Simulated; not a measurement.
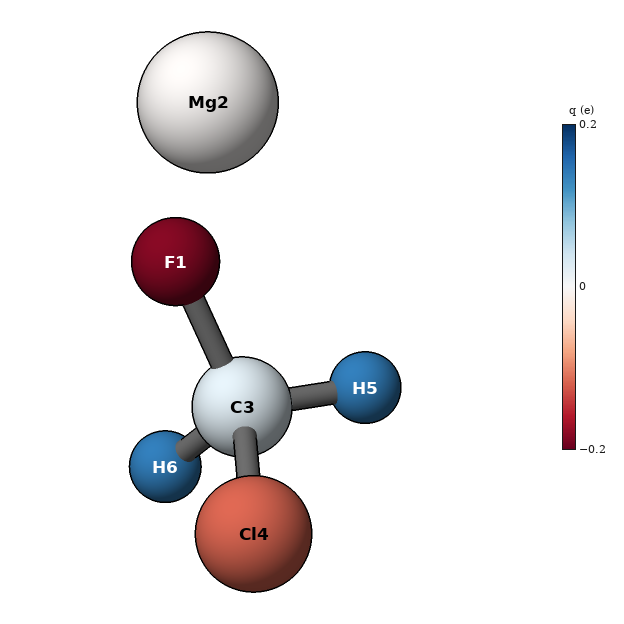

Atoms are coloured by their Mulliken charges. The geometry was computed by an optimisation with PBE0-D4/def2-TZVP. No frequency run is at hand to confirm it as a minimum. Level of theory: RKS PBE0-D4/def2-TZVP.

**Which atom carries the highest charge (most positive or least negative)?**

H5, H6 (0.14 e).

**And the lowest?**

F1 (−0.18 e).

Give the Mulliken charges atom by atom.

```csv
atom,value (e)
F1,−0.18
Mg2,0.00
C3,0.02
Cl4,−0.12
H5,0.14
H6,0.14
```

Mulliken values depend strongly on the basis set and can even reverse the polarity of a bond.

Run time: the PBE0-D4/def2-TZVP run behind this (6 atoms in its input) took 82 s of wall time on 2 threads of Arm Neoverse V2. The host was shared with other jobs. The program was a development build.
